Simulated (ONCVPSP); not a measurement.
**An ONCV potential for Mn, from input to tests**

Aim: build the potential from the settings below, then test how well it stands in for the atom: other configurations, scattering, ghost states and the plane-wave cutoff that it needs.

Method: ONCVPSP 4.0.1, PBE, scalar-relativistic.

**1. The design**

The settings as typed:

```
element                 : manganese (Mn, Z = 25)
type                    : optimised norm-conserving Vanderbilt (ONCV)
frozen core             : [Ar]
valence charge          : 7
reference configuration : 3d5 4s0.5 (charge +1.5)
partial waves           : 4s: rc 1.75 bohr, ncon 3, nbas 7, qcut 3.7 1/bohr, 2 projectors, debl 3.3 Ha; p scattering state at 0.03 Ha: rc 2.10 bohr, ncon 4, nbas 8, qcut 3.7 1/bohr, 2 projectors, debl 2.6 Ha; 3d: rc 2.00 bohr, ncon 4, nbas 8, qcut 9.5 1/bohr, 3 projectors, debl 1.2 Ha
local potential         : polynomial inside 1.60 bohr (lpopt 2, dvloc0 0 Ha)
core correction         : not asked for
```

**2. The generation run**

Mn.dat

```
# ATOM AND REFERENCE CONFIGURATION
# atsym  z   nc   nv     iexc    psfile
  Mn 25.00    5    2        4      upf
#
#   n    l    f
    1    0    2.00
    2    0    2.00
    2    1    6.00
    3    0    2.00
    3    1    6.00
    3    2    5.00
    4    0    0.50
#
# PSEUDOPOTENTIAL AND OPTIMIZATION
# lmax
    2
#
#   l,   rc,      ep,       ncon, nbas, qcut
    0    1.75    0.00    3    7    3.70
    1    2.10    0.03    4    8    3.70
    2    2.00    0.00    4    8    9.50
#
# LOCAL POTENTIAL
# lloc, lpopt,  rc(5),   dvloc0
    4    2    1.60    0.00
#
# VANDERBILT-KLEINMAN-BYLANDER PROJECTORs
# l, nproj, debl
    0    2    3.30
    1    2    2.60
    2    3    1.20
#
# MODEL CORE CHARGE
# icmod, fcfact, rcfact
    0    0.00    0.00
#
# LOG DERIVATIVE ANALYSIS
# epsh1, epsh2, depsh
   -2.00    5.00    0.02
#
# OUTPUT GRID
# rlmax, drl
    6.00    0.01
#
# TEST CONFIGURATIONS
# ncnf
    4
# nvcnf
#   n    l    f
    2
    3    2    5.00
    4    0    2.00
#
    2
    3    2    5.00
    4    0    1.00
#
    2
    3    2    5.00
    4    0    0.00
#
    3
    3    2    4.00
    4    0    2.00
    4    1    1.00
#
```

On the command line:

```bash
$ oncvpsp.x < Mn.dat > Mn.out
```

Output in Mn.out (without the consistency checks and plot data):

```text
ONCVPSP  (Optimized Norm-Conservinng Vanderbilt PSeudopotential)
scalar-relativistic version 4.0.1

#   n    l    f        energy (Ha)
    1    0    2.00    -2.3675954E+02
    2    0    2.00    -2.7806155E+01
    2    1    6.00    -2.3626526E+01
    3    0    2.00    -3.6287531E+00
    3    1    6.00    -2.4795851E+00
    3    2    5.00    -7.1540371E-01
    4    0    0.50    -5.7213369E-01

Reference configufation results
  iterations    24
  all-electron total energy (Ha)   -1.15773462D+03

Begin loop to  construct optimized pseudo wave functions
and semi-local pseudopoentials for all angular momenta

   Wellstate for l =  0  n =  6
     eigenvalue =   2.7279
     asymptotic potential =   3.2279
     half-point radius =  3.2036

Calculating optimized projector #   1

 for l=   0

    Fraction of norm inside rc  0.139031
    Optimizing pswf for qcut=   3.69 a_B^-1,  ecut=   6.82 Ha
    Residual kinetic energy error=  1.69D-03 Ha

    Energy error per electron        Cutoff
         Ha          eV             Ha
         0.01000     0.27211        2.60
         0.00100     0.02721       13.79
         0.00010     0.00272       48.04
         0.00001     0.00027       68.54

Calculating optimized projector #   2

 for l=   0

    Fraction of norm inside rc  0.090682
    Optimizing pswf for qcut=   3.69 a_B^-1,  ecut=   6.82 Ha
    Residual kinetic energy error=  3.25D-02 Ha

    Energy error per electron        Cutoff
         Ha          eV             Ha
         0.01000     0.27211        7.62
         0.00100     0.02721        9.33
         0.00010     0.00272       50.31
         0.00001     0.00027       79.54

WARNING wellstate: moderately localized bound state found for n= 4 l=  1
WARNING scattering state with energy  0.05000000
WARNING will be used for the first projector

   Wellstate for l =  1  n =  5
     eigenvalue =   0.0500
     asymptotic potential =   0.5500
     half-point radius =  6.8581

   Wellstate for l =  1  n =  6
     eigenvalue =   2.6500
     asymptotic potential =   3.1500
     half-point radius =  3.5109

Calculating optimized projector #   1

 for l=   1

    Fraction of norm inside rc  0.109417
    Optimizing pswf for qcut=   3.70 a_B^-1,  ecut=   6.86 Ha
    Residual kinetic energy error=  9.14D-05 Ha

    Energy error per electron        Cutoff
         Ha          eV             Ha
         0.01000     0.27211        1.59
         0.00100     0.02721        4.34
         0.00010     0.00272        7.31
         0.00001     0.00027       43.36

Calculating optimized projector #   2

 for l=   1

    Fraction of norm inside rc  0.116466
    Optimizing pswf for qcut=   3.70 a_B^-1,  ecut=   6.86 Ha
    Residual kinetic energy error=  2.13D-02 Ha

    Energy error per electron        Cutoff
         Ha          eV             Ha
         0.01000     0.27211       11.64
         0.00100     0.02721       55.51
         0.00010     0.00272       64.47
         0.00001     0.00027       87.00

   Wellstate for l =  2  n =  5
     eigenvalue =   0.4846
     asymptotic potential =   0.9846
     half-point radius =  5.6445

   Wellstate for l =  2  n =  5
     eigenvalue =   1.6846
     asymptotic potential =   2.1846
     half-point radius =  3.3193

Calculating optimized projector #   1

 for l=   2

    Fraction of norm inside rc  0.896410
    Optimizing pswf for qcut=   9.51 a_B^-1,  ecut=  45.17 Ha
    Residual kinetic energy error=  8.76D-09 Ha

    Energy error per electron        Cutoff
         Ha          eV             Ha
         0.01000     0.27211       24.89
         0.00100     0.02721       29.95
         0.00010     0.00272       34.16
         0.00001     0.00027       37.59

Calculating optimized projector #   2

 for l=   2

    Fraction of norm inside rc  0.089960
    Optimizing pswf for qcut=   9.51 a_B^-1,  ecut=  45.17 Ha
    Residual kinetic energy error=  3.53D-08 Ha

    Energy error per electron        Cutoff
         Ha          eV             Ha
         0.01000     0.27211       22.80
         0.00100     0.02721       29.15
         0.00010     0.00272       34.15
         0.00001     0.00027       38.09

Calculating optimized projector #   3

 for l=   2

    Fraction of norm inside rc  0.211492
    Optimizing pswf for qcut=   9.51 a_B^-1,  ecut=  45.17 Ha
    Residual kinetic energy error=  6.47D-07 Ha

    Energy error per electron        Cutoff
         Ha          eV             Ha
         0.01000     0.27211       27.45
         0.00100     0.02721       33.44
         0.00010     0.00272       38.04
         0.00001     0.00027       41.65

Construct Vanderbilt / Kleinmman-Bylander projectors

B matrix Hermiticity error, ll=   0
   1   2   -1.3526E-04

  Orthonormal projector coefficients -8.5661E+00  1.9659E+00

B matrix Hermiticity error, ll=   1
   1   2    8.1721E-05

  Orthonormal projector coefficients  4.6039E+00  1.0802E+00

B matrix Hermiticity error, ll=   2
   1   2   -7.1405E-05
   1   3   -1.5468E-04
   2   3   -4.6727E-05

  Orthonormal projector coefficients -1.0117E+01 -4.4967E+00 -7.8497E-01

Pseudoatom total energy  -13.390990

Diagnostic tests using Vanderbilt-Kleinman-Bylander pseudopotentials
  1 or more projectors used as specified by nproj input data

   l    rcore       rmatch      e in        delta e   norm test  slope test

   0   1.7578722   1.8112450  -0.5721337  -0.0000397   0.9999391   1.0002392
run_diag: lschvkbbe ERROR   2   1   0  60  2.72786630E+00  2.40507967E+00
   0   1.7578722   1.8112450   2.7278663  -0.3227866   0.2509090   0.4516730

   1   2.1034235   2.1672880   0.0500000   0.0000051   1.0000767   1.0000767
   1   2.1034235   2.1672880   2.6500000   0.0000051   1.0002378   1.0002378

   2   2.0051316   2.0660117  -0.7154037  -0.0000010   1.0000920   1.0001002
   2   2.0051316   2.0660117   0.4845963   0.0000112   1.0001314   1.0001314
   2   2.0051316   2.0660117   1.6845963   0.0000204   1.0001611   1.0001611

 Testing for bound ghosts
   n   l    E NL Schr. Eq   E Basis Diag.   E Cutoff

       0                       -6.980498     83.80  WARNING - GHOST(-)
   1   0       -0.572173       -0.553272     83.80

   2   1       -0.385556       -0.370217     68.01

   3   2       -0.715405       -0.715288    110.42

 Testing for highly-localized positive-energy ghosts
       l    <radius>/rc     E Basis Diag.   E Cutoff

       1        0.977040        4.632085     68.01  WARNING - GHOST(+)

Test configuration 0

   n   l     f        eae           eps        diff
   1   0  2.0000 -236.75954231
   2   0  2.0000  -27.80615480
   2   1  6.0000  -23.62652618
   3   0  2.0000   -3.62875307
   3   1  6.0000   -2.47958513
   3   2  5.0000   -0.71540371   -0.71540466   -9.51D-07
   4   0  0.5000   -0.57213369   -0.57217342   -3.97D-05

    Total energies and differences
      AE_ref= -1.15773462D+03  AE_tst= -1.15773462D+03  dif=  0.00D+00
      PS_ref= -1.33909899D+01  PS_tst= -1.33909899D+01  dif=  2.71D-12
      PSP excitation error= -2.71D-12

Test configuration 1

   n   l     f        eae           eps        diff
   1   0  2.0000 -236.28156533
   2   0  2.0000  -27.33959878
   2   1  6.0000  -23.15901013
   3   0  2.0000   -3.15601129
   3   1  6.0000   -2.00626481
   3   2  5.0000   -0.24883309   -0.24964321   -8.10D-04
   4   0  2.0000   -0.18768735   -0.18983115   -2.14D-03

    Total energies and differences
      AE_ref= -1.15773462D+03  AE_tst= -1.15829576D+03  dif= -5.61D-01
      PS_ref= -1.33909899D+01  PS_tst= -1.39551747D+01  dif= -5.64D-01
      PSP excitation error=  3.04D-03

Test configuration 2

   n   l     f        eae           eps        diff
   1   0  2.0000 -236.58646210
   2   0  2.0000  -27.63769634
   2   1  6.0000  -23.45768062
   3   0  2.0000   -3.45823770
   3   1  6.0000   -2.30896586
   3   2  5.0000   -0.54785911   -0.54892742   -1.07D-03
   4   0  1.0000   -0.43650685   -0.43858351   -2.08D-03

    Total energies and differences
      AE_ref= -1.15773462D+03  AE_tst= -1.15798646D+03  dif= -2.52D-01
      PS_ref= -1.33909899D+01  PS_tst= -1.36434777D+01  dif= -2.52D-01
      PSP excitation error=  6.40D-04

Test configuration 3

   n   l     f        eae           eps        diff
   1   0  2.0000 -236.94529016
   2   0  2.0000  -27.98656573
   2   1  6.0000  -23.80738106
   3   0  2.0000   -3.81096504
   3   1  6.0000   -2.66172490
   3   2  5.0000   -0.89366356   -0.89121539    2.45D-03

    Total energies and differences
      AE_ref= -1.15773462D+03  AE_tst= -1.15741322D+03  dif=  3.21D-01
      PS_ref= -1.33909899D+01  PS_tst= -1.30705250D+01  dif=  3.20D-01
      PSP excitation error=  9.31D-04

Test configuration 4

   n   l     f        eae           eps        diff
   1   0  2.0000 -236.55688368
   2   0  2.0000  -27.64424905
   2   1  6.0000  -23.46094928
   3   0  2.0000   -3.42347010
   3   1  6.0000   -2.26599973
   3   2  4.0000   -0.47757363   -0.47965189   -2.08D-03
   4   0  2.0000   -0.26413877   -0.26636403   -2.23D-03
   4   1  1.0000   -0.09638955   -0.09703668   -6.47D-04

    Total energies and differences
      AE_ref= -1.15773462D+03  AE_tst= -1.15800907D+03  dif= -2.74D-01
      PS_ref= -1.33909899D+01  PS_tst= -1.36682091D+01  dif= -2.77D-01
      PSP excitation error=  2.76D-03
```

Run time: 4.5 s. Hardware: 1 thread of AMD EPYC 7R43, shared host.

The projector energies used in the p channel were 0.050, 2.650 Ha; the program set a typed value aside.

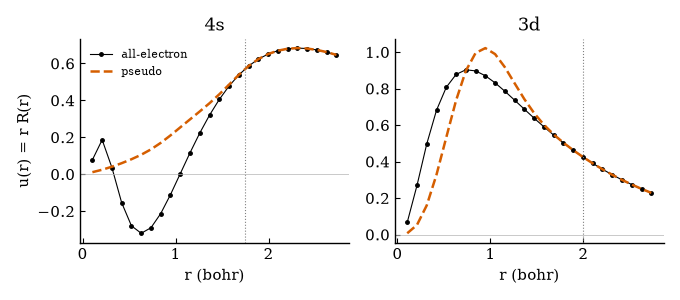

Bound waves of the atom and their pseudo partners (4s, 3d), with the matching radii dotted. The curves join 26 sampled radii, too few to resolve the innermost nodes.

**3. The configuration tests of the same run**

Energies count from the reference configuration 3d5 4s0.5; the error is all-electron less pseudo.

| valence configuration | charge | ΔE all-electron (eV) | error AE − PS (meV) |
| --- | --- | --- | --- |
| 3d5 4s2 | 0 | -15.270 | +83 |
| 3d5 4s1 | +1 | -6.853 | +17 |
| 3d5 4s0 | +2 | 8.746 | +25 |
| 3d4 4s2 4p1 | 0 | -7.468 | +75 |

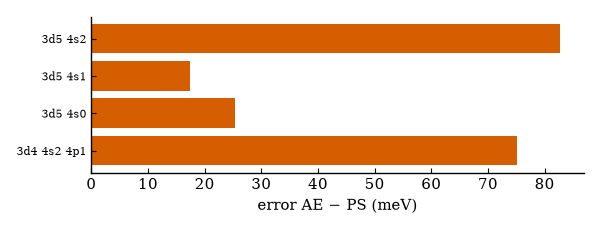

Error of the potential in each test configuration.

**4. Logarithmic derivatives**

Taken from the files of the generation run. The phase is arctan(r·R′/R) of the radial function R, unwrapped, with energies in Ha. A pole is an energy at which the radial function vanishes at the test radius. The pseudo phase is shifted by a multiple of π to meet the all-electron one at the reference energy. Levels narrower than the energy grid can be missing from the poles. The last column is the largest difference on the grid between −0.5 and +0.5 Ha.

```tsv
channel	radius (bohr)	reference (Ha)	poles AE	poles PS	window around the reference with phases within 0.05 rad (Ha)	largest difference near zero (rad)
s	1.78	-0.57	3.47	3.46	the whole range	0.005
p	2.13	0.05	2.11	2.10, 4.94	-1.7 to 3.6	0.012
d	2.03	-0.72	-0.50, 3.39	-0.50, 3.39	the whole range	0.000
```

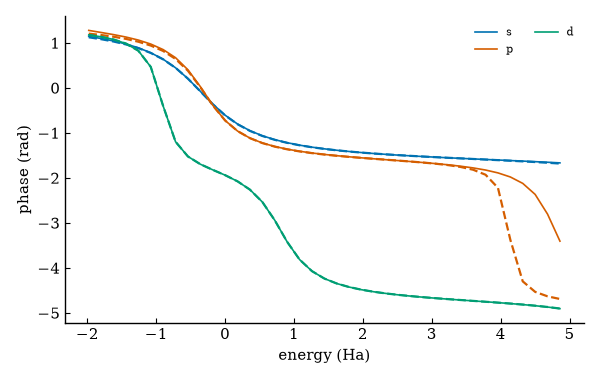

All-electron (solid) and pseudo (dashed) phases against energy.

**5. Convergence and ghost test**

Read off the output, the cutoffs (Ha) at which the residual kinetic energy of the hardest occupied pseudo-wave falls to 1 and 0.1 mHa per electron: 30 Ha and 48 Ha.

The program's own ghost test: GHOST(-) flagged for s at -189.9 eV; GHOST(+) flagged for p at 126.0 eV.

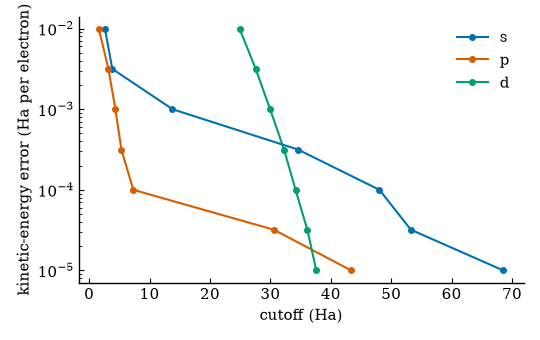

Convergence profile of the first projector's wave in each channel.

**6. What came out**

| quantity | value |
| --- | --- |
| cutoffs for 1 and 0.1 mHa per electron, occupied waves | 30 Ha and 48 Ha |
| bound ghosts | s at -189.95 eV |
| GHOST(+) flags | p at 126 eV |
| largest test error (AE − PS) | +83 meV, for 3d5 4s2 |
| largest phase difference near zero energy, channels read | 0.012 rad |
| projector energies reset by the program | p: 0.050, 2.650 Ha |

What this shows: It has a bound ghost (s), a state that the atom doesn't have, and that rules the file out. By total energies transferability is fair: the largest error is 83 meV on 15.3 eV, for 3d5 4s2. By its cutoff, 30 Ha for the looser tolerance, it is of middling hardness. At the looser tolerance the 3d wave is the slowest; 4s needs 14 Ha. Near zero energy the phases of the channels with partial waves agree within 0.012 rad. The program also flags highly localised states, GHOST(+) (p). These are tests on the free atom; a crystal test is still owed.
